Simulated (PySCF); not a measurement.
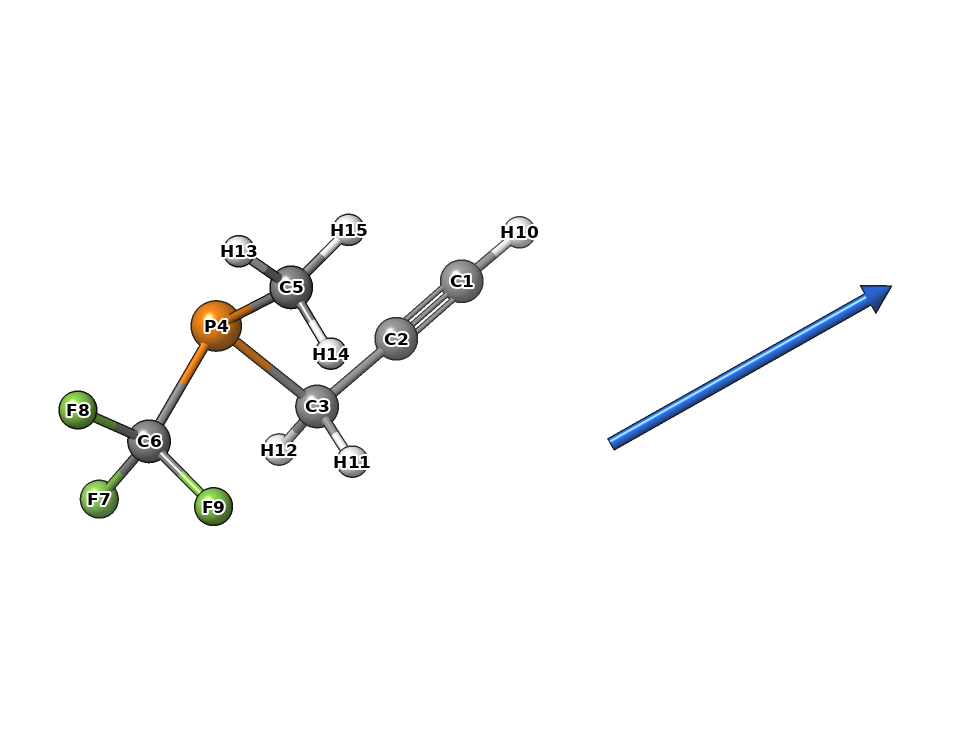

The arrow beside the molecule shows the direction of the dipole moment, from the negative to the positive end (its length means nothing). Computed geometry: GFN2-xTB optimisation. No frequency run is at hand to confirm it as a minimum. Method: B3LYP/pcJ-1, gas phase (PySCF 2.14.0).

**How large is the dipole moment?**

1.98 D; it points from the side of F7 to the side of H10 (the outermost atoms at the two ends).

The geometry is semi-empirical. Around P such bond lengths and angles can be off by a tenth of an ångström or more and by several degrees, and values that hang on the shape move with them.

The B3LYP/pcJ-1 indirect spin-spin coupling run behind this (15 atoms in its input) took 3.3 min of wall time on one thread (processor not recorded).
